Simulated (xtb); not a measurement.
# C$_{3}$H$_{6}$Zn: property calculation

C$_{3}$H$_{6}$Zn (ZnMe(vinyl)), computed with GFN2-xTB, GBSA solvent h2o (xtb 6.7.1).

The geometry comes from this level: GFN2-xTB.

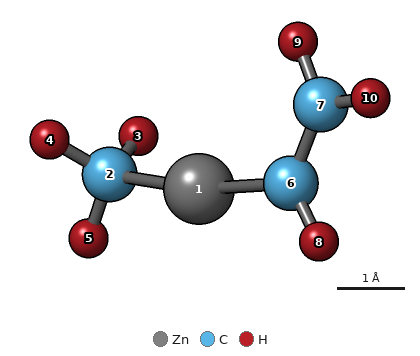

The structure (ball-and-stick view, seen at a tilt; atoms are numbered from 1 in the order of the input). Sticks mark near contacts. Bond lengths as drawn: C–C 1.32 Å, C–H 1.08 to 1.09 Å and C–Zn 2.02 to 2.04 Å.

## Input file (geom.xyz)
```
10
ZnMe(vinyl)
Zn    -0.112650    -0.499520     0.383330
C     -0.065300    -0.274390     2.410940
H     -0.707450     0.542490     2.728770
H      0.936410    -0.053050     2.767990
H     -0.400570    -1.165050     2.934100
C     -0.120750    -0.420270    -1.637130
C      0.190860     0.710250    -2.252410
H     -0.377260    -1.256670    -2.280890
H      0.463790     1.612430    -1.721220
H      0.192930     0.803790    -3.333480
```

## File .CHRG
```
0
```

## File .UHF
```
0
```

## File xtb.inp
```
$scc
   guess=sad
$end
```

Run as:
```bash
xtb geom.xyz --input xtb.inp --gbsa h2o --vfukui --gfn2 > run.log 2> xtb.err
```

## Output
```
* xtb version 6.7.1
   ID    Z sym.   atoms
    1   30 Zn     1
    2    6 C      2, 6, 7
    3    1 H      3-5, 8-10

           -------------------------------------------------
          |                Calculation Setup                |
           -------------------------------------------------

          program call               : xtb geom.xyz --input xtb.inp --gbsa h2o --vfukui --gfn2
          coordinate file            : geom.xyz
          omp threads                :                     1

           -------------------------------------------------
          |                 G F N 2 - x T B                 |
           -------------------------------------------------

      * Hamiltonian:
        H0-scaling (s, p, d)           1.850000    2.230000    2.230000
        zeta-weighting                 0.500000
      * Dispersion:
        s8                             2.700000
        a1                             0.520000
        a2                             5.000000
        s9                             5.000000
      * Repulsion:
        kExp                           1.500000    1.000000
        rExp                           1.000000
      * Coulomb:
        alpha                          2.000000
        third order                    shell-resolved
        anisotropic                    true
        a3                             3.000000
        a5                             4.000000
        cn-shift                       1.200000
        cn-exp                         4.000000
        max-rad                        5.000000

      * Solvation model:               GBSA
        Solvent                        h2o
        Parameter file                 internal GFN2-xTB/GBSA
        Dielectric constant                8.0200E+01
        Reference state                gsolv [1 M gas/solution]
        Free energy shift                  1.8574E-03 Eh       1.1656E+00 kcal/mol
        Temperature                        2.9815E+02 K
        Density                            1.0000E+00 kg/L
        Solvent mass                       1.8000E+01 g/mol
        Interaction kernel             Still
        Born radius scaling (c1)           1.5524E+00
        Born radii integrator          GBOBC
        Born offset                        2.4628E-02 a0       4.6540E-02 AA
        H-bond correction              true
        Ion screening                  false
        Surface tension                    1.0000E-05 Eh       1.5569E+01 dyn/cm
        Grid points                               230 per atom

          ...................................................
          :                      SETUP                      :
          :.................................................:
          :  # basis functions                  22          :
          :  # atomic orbitals                  22          :
          :  # shells                           14          :
          :  # electrons                        20          :
          :  max. iterations                   250          :
          :  Hamiltonian                  GFN2-xTB          :
          :  restarted?                      false          :
          :  GBSA solvation                   true          :
          :  PC potential                    false          :
          :  electronic temp.          300.0000000     K    :
          :  accuracy                    1.0000000          :
          :  -> integral cutoff          0.2500000E+02      :
          :  -> integral neglect         0.1000000E-07      :
          :  -> SCF convergence          0.1000000E-05 Eh   :
          :  -> wf. convergence          0.1000000E-03 e    :
          :  Broyden damping             0.4000000          :
          :  net charge                          0          :
          :  unpaired electrons                  0          :
          ...................................................

 iter      E             dE          RMSdq      gap      omega  full diag
   1     -9.5551924 -0.955519E+01  0.811E+00    3.98       0.0  T
   2     -9.9489817 -0.393789E+00  0.116E+01    3.56       1.0  T
   3    -10.0278795 -0.788978E-01  0.947E+00    3.79       1.0  T
   4    -10.0872162 -0.593367E-01  0.844E-01    3.84       1.0  T
   5    -10.0903895 -0.317323E-02  0.186E-01    4.03       1.0  T
   6    -10.0904363 -0.467998E-04  0.135E-01    4.00       1.0  T
   7    -10.0904251  0.111709E-04  0.110E-01    4.01       1.0  T
   8    -10.0904505 -0.253688E-04  0.269E-02    4.01       1.2  T
   9    -10.0904505 -0.225331E-07  0.156E-02    4.01       2.0  T
  10    -10.0904507 -0.165149E-06  0.479E-03    4.01       6.6  T
  11    -10.0904507 -0.281131E-07  0.217E-03    4.01      14.6  T
  12    -10.0904507 -0.233438E-07  0.166E-03    4.01      19.1  T
  13    -10.0904507 -0.209045E-08  0.466E-04    4.01      67.9  T
  14    -10.0904507 -0.424413E-09  0.105E-04    4.01     300.2  T

   *** convergence criteria satisfied after 14 iterations ***

         #    Occupation            Energy/Eh            Energy/eV
      -------------------------------------------------------------
         1        2.0000           -0.5955787             -16.2065
       ...           ...                  ...                  ...
         4        2.0000           -0.4908664             -13.3572
         5        2.0000           -0.4573304             -12.4446
         6        2.0000           -0.4518523             -12.2955
         7        2.0000           -0.4512437             -12.2790
         8        2.0000           -0.4330409             -11.7836
         9        2.0000           -0.4022557             -10.9459
        10        2.0000           -0.3505992              -9.5403 (HOMO)
        11                         -0.2031858              -5.5290 (LUMO)
        12                         -0.1827452              -4.9728
        13                         -0.0660620              -1.7976
        14                         -0.0586769              -1.5967
        15                          0.1633876               4.4460
       ...                                ...                  ...
        22                          0.7807537              21.2454
      -------------------------------------------------------------
                  HL-Gap            0.1474134 Eh            4.0113 eV
             Fermi-level           -0.2768925 Eh           -7.5346 eV

 SCC (total)                   0 d,  0 h,  0 min,  0.005 sec
 SCC setup                      ...        0 min,  0.000 sec (  6.717%)
 Dispersion                     ...        0 min,  0.000 sec (  1.162%)
 classical contributions        ...        0 min,  0.000 sec (  0.448%)
 integral evaluation            ...        0 min,  0.000 sec ( 10.150%)
 iterations                     ...        0 min,  0.003 sec ( 56.426%)
 molecular gradient             ...        0 min,  0.001 sec ( 23.081%)
 printout                       ...        0 min,  0.000 sec (  1.801%)

         :::::::::::::::::::::::::::::::::::::::::::::::::::::
         ::                     SUMMARY                     ::
         :::::::::::::::::::::::::::::::::::::::::::::::::::::
         :: total energy              -9.928766222664 Eh    ::
         :: total w/o Gsasa/hb        -9.927558327444 Eh    ::
         :: gradient norm              0.000918124730 Eh/a0 ::
         :: HOMO-LUMO gap              4.011322127112 eV    ::
         ::.................................................::
         :: SCC energy               -10.090450801255 Eh    ::
         :: -> isotropic ES            0.035567122764 Eh    ::
         :: -> anisotropic ES          0.003863444074 Eh    ::
         :: -> anisotropic XC          0.008822851754 Eh    ::
         :: -> dispersion             -0.004104069153 Eh    ::
         :: -> Gsolv                  -0.001793736474 Eh    ::
         ::    -> Gelec               -0.000585841254 Eh    ::
         ::    -> Gsasa               -0.002874144271 Eh    ::
         ::    -> Ghb                 -0.000191194076 Eh    ::
         ::    -> Gshift               0.001857443127 Eh    ::
         :: repulsion energy           0.161684578591 Eh    ::
         :: add. restraining           0.000000000000 Eh    ::
         :: total charge               0.000000000000 e     ::
         :::::::::::::::::::::::::::::::::::::::::::::::::::::

Fukui index Calculation

Run single point for reduced species

 iter      E             dE          RMSdq      gap      omega  full diag
   1    -10.1803739 -0.101804E+02  0.387E+00    0.56       0.0  T
   2    -10.1414750  0.388989E-01  0.737E+00    0.60       1.0  T
   3    -10.1926514 -0.511764E-01  0.659E+00    0.16       1.0  T
   4    -10.1945502 -0.189883E-02  0.623E+00    0.15       1.0  T
   5    -10.1903926  0.415767E-02  0.599E+00    0.85       1.0  T
   6    -10.2021621 -0.117695E-01  0.567E+00    0.72       1.0  T
   7    -10.2011914  0.970631E-03  0.585E+00    0.74       1.0  T
   8    -10.2445246 -0.433332E-01  0.169E+00    0.09       1.0  T
   9    -10.2332011  0.113236E-01  0.339E+00    0.22       1.0  T
  10    -10.2388346 -0.563346E-02  0.234E+00    0.04       1.0  T
  11    -10.2287797  0.100549E-01  0.340E+00    0.06       1.0  T
  12    -10.2451123 -0.163327E-01  0.968E-01    0.04       1.0  T
  13    -10.2411200  0.399232E-02  0.206E+00    0.13       1.0  T
  14    -10.2447098 -0.358976E-02  0.122E+00    0.09       1.0  T
  15    -10.2463630 -0.165319E-02  0.636E-01    0.07       1.0  T
  16    -10.2436476  0.271532E-02  0.152E+00    0.10       1.0  T
  17    -10.2447217 -0.107406E-02  0.123E+00    0.09       1.0  T
  18    -10.2454734 -0.751685E-03  0.996E-01    0.08       1.0  T
  19    -10.2461397 -0.666273E-03  0.721E-01    0.07       1.0  T
  20    -10.2466735 -0.533861E-03  0.380E-01    0.07       1.0  T
  21    -10.2468178 -0.144283E-03  0.208E-01    0.06       1.0  T
  22    -10.2468672 -0.493877E-04  0.940E-02    0.06       1.0  T
  23    -10.2468778 -0.106081E-04  0.373E-02    0.06       1.0  T
  24    -10.2468797 -0.186345E-05  0.904E-03    0.06       3.5  T
  25    -10.2468798 -0.103544E-06  0.331E-03    0.06       9.6  T
  26    -10.2468798 -0.539945E-08  0.257E-03    0.06      12.3  T
  27    -10.2468798 -0.908935E-08  0.279E-04    0.06     113.2  T
  28    -10.2468798  0.256044E-10  0.296E-04    0.06     107.0  T
     SCC iter.                  ...        0 min,  0.004 sec
     gradient                   ...        0 min,  0.001 sec

Run single point for oxidized species

 iter      E             dE          RMSdq      gap      omega  full diag
   1     -9.6695516 -0.966955E+01  0.250E+00    4.01       0.0  T
   2     -9.6916858 -0.221343E-01  0.184E+00    4.22       1.0  T
   3     -9.7024859 -0.108001E-01  0.161E+00    3.94       1.0  T
   4     -9.7061224 -0.363654E-02  0.123E+00    3.97       1.0  T
   5     -9.7026460  0.347644E-02  0.639E-01    4.06       1.0  T
   6     -9.7060326 -0.338664E-02  0.321E-01    3.99       1.0  T
   7     -9.7062994 -0.266784E-03  0.789E-02    3.99       1.0  T
   8     -9.7063227 -0.232848E-04  0.101E-02    4.00       3.1  T
   9     -9.7063229 -0.157058E-06  0.487E-03    4.00       6.5  T
  10     -9.7063230 -0.810513E-07  0.109E-03    4.00      29.0  T
  11     -9.7063230 -0.592944E-09  0.441E-04    4.00      71.7  T
  12     -9.7063230 -0.173701E-09  0.740E-05    4.00     427.5  T
     SCC iter.                  ...        0 min,  0.002 sec
     gradient                   ...        0 min,  0.001 sec

Fukui functions:
     #        f(+)     f(-)     f(0)
     1Zn      0.111    0.076    0.094
     2C       0.013    0.054    0.033
     3H       0.090    0.107    0.098
     4H       0.087    0.106    0.097
     5H       0.085    0.105    0.095
     6C       0.110    0.096    0.103
     7C       0.069    0.003    0.036
     8H       0.141    0.155    0.148
     9H       0.143    0.132    0.138
    10H       0.150    0.167    0.159
           -------------------------------------------------
          |                Property Printout                |
           -------------------------------------------------

    * Orbital Energies and Occupations

         #    Occupation            Energy/Eh            Energy/eV
      -------------------------------------------------------------
         1        2.0000           -0.5955787             -16.2065
         2        2.0000           -0.5614999             -15.2792
         3        2.0000           -0.5313622             -14.4591
         4        2.0000           -0.4908664             -13.3572
         5        2.0000           -0.4573304             -12.4446
         6        2.0000           -0.4518523             -12.2955
         7        2.0000           -0.4512437             -12.2790
         8        2.0000           -0.4330409             -11.7836
         9        2.0000           -0.4022557             -10.9459
        10        2.0000           -0.3505992              -9.5403 (HOMO)
        11                         -0.2031858              -5.5290 (LUMO)
        12                         -0.1827452              -4.9728
        13                         -0.0660620              -1.7976
        14                         -0.0586769              -1.5967
        15                          0.1633876               4.4460
        16                          0.1852214               5.0401
        17                          0.1926641               5.2427
        18                          0.2291969               6.2368
        19                          0.2296366               6.2487
        20                          0.3669472               9.9851
        21                          0.5765725              15.6893
        22                          0.7807537              21.2454
      -------------------------------------------------------------
                  HL-Gap            0.1474134 Eh            4.0113 eV
             Fermi-level           -0.2768925 Eh           -7.5346 eV

     #   Z          covCN         q      C6AA      α(0)
     1  30 Zn       1.670     0.247   122.267    21.600
     2   6 C        3.597    -0.216    25.504     7.308
     3   1 H        0.925     0.034     2.527     2.486
     4   1 H        0.925     0.035     2.519     2.482
     5   1 H        0.925     0.036     2.501     2.473
     6   6 C        2.733    -0.142    31.629     9.208
     7   6 C        2.851    -0.076    29.888     8.960
     8   1 H        0.925     0.036     2.499     2.472
     9   1 H        0.925     0.024     2.680     2.560
    10   1 H        0.925     0.022     2.700     2.569

 Mol. C6AA /au·bohr⁶  :       1341.734095
 Mol. C8AA /au·bohr⁸  :      46922.594363
 Mol. α(0) /au        :         62.118680

Wiberg/Mayer (AO) data.
largest (>0.10) Wiberg bond orders for each atom

 ---------------------------------------------------------------------------
     #   Z sym  total        # sym  WBO       # sym  WBO       # sym  WBO
 ---------------------------------------------------------------------------
     1  30 Zn   1.650 --     2 C    0.755     6 C    0.712
     2   6 C    3.948 --     5 H    0.972     4 H    0.969     3 H    0.968
                             1 Zn   0.755     6 C    0.267
     3   1 H    0.999 --     2 C    0.968
     4   1 H    0.999 --     2 C    0.969
     5   1 H    0.998 --     2 C    0.972
     6   6 C    3.941 --     7 C    1.996     8 H    0.957     1 Zn   0.712
                             2 C    0.267
     7   6 C    3.993 --     6 C    1.996     9 H    0.966    10 H    0.963
     8   1 H    0.999 --     6 C    0.957
     9   1 H    0.999 --     7 C    0.966
    10   1 H    0.987 --     7 C    0.963
 ---------------------------------------------------------------------------

Topologies differ in total number of bonds
Writing topology from bond orders to xtbtopo.mol

molecular dipole:
                 x           y           z       tot (Debye)
 q only:       -0.030      -0.139       0.145
   full:       -0.014      -0.075       0.136       0.396
molecular quadrupole (traceless):
                xx          xy          yy          xz          yz          zz
 q only:        1.066       0.175       1.666       0.041       0.109      -2.732
  q+dip:       -1.252       0.834       1.437       0.058      -0.065      -0.185
   full:        0.756       0.446       2.186       0.003      -0.087      -2.942

           -------------------------------------------------
          | TOTAL ENERGY               -9.928766222664 Eh   |
          | GRADIENT NORM               0.000918124730 Eh/α |
          | HOMO-LUMO GAP               4.011322127112 eV   |
           -------------------------------------------------

------------------------------------------------------------------------
------------------------------------------------------------------------
 total:
 *  cpu-time:     0 d,  0 h,  0 min,  0.023 sec
 * ratio c/w:     1.000 speedup
 SCF:
 *  cpu-time:     0 d,  0 h,  0 min,  0.005 sec
 * ratio c/w:     1.000 speedup
```

## Standard error
```
normal termination of xtb
```

## Summary

| quantity | value |
| --- | --- |
| outcome | converged |
| electrons treated | 20 |
| total energy | −9.928766 hartree |
| dispersion energy | −0.004104 hartree |
| solvation energy | −0.001794 hartree |
| basis functions | 22 |
| HOMO | −9.54 eV |
| LUMO | −5.53 eV |
| dipole moment | 0.40 D |
| hardware | 1 thread of Intel Xeon (Sapphire Rapids), 256 GiB of memory available, shared host |
| peak memory | 0.076 GiB |

## Remarks

Settings chosen away from the usual ones: method = gfn2-xtb; task = vfukui; x = {"guess": "sad"}; partner = base; sm = GBSA; solvent = h2o.
